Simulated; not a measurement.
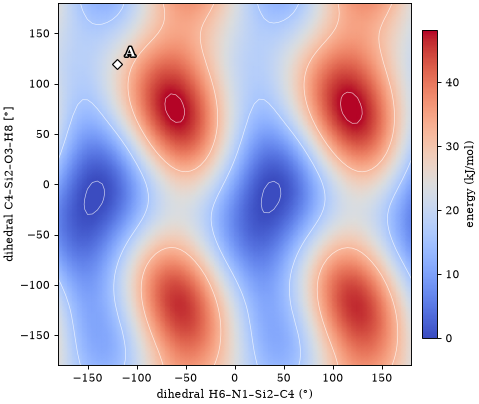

CH₅NO₂Si, SMILES N[Si]1(O)CO1. The first coordinate is: dihedral H6–N1–Si2–C4; the second: dihedral C4–Si2–O3–H8. Nothing is relaxed (all other coordinates rigid). Grid: 12 × 12 points. Points are written as (first, second). Energies: kJ/mol, counted from the lowest grid point. The calculation used RKS r2SCAN-D4/def2-SVP.

Drawn: a smooth colour map with a few white contour lines, the point A. Between grid points the surface is interpolated.

Q: Is A at rest? If not, where is it pushed?

A: A, at (−120°, 120°), is not a stationary point. The computed force is 0.36 kJ/mol for each degree towards smaller values of dihedral H6–N1–Si2–C4 and 0.12 kJ/mol for each degree towards larger values of dihedral C4–Si2–O3–H8.

Cost: the run behind this (10 atoms in its input) needed 8.3 min on one thread of Intel Xeon Platinum 8581C (Emerald Rapids). The host was shared with other jobs. The program was a development build.
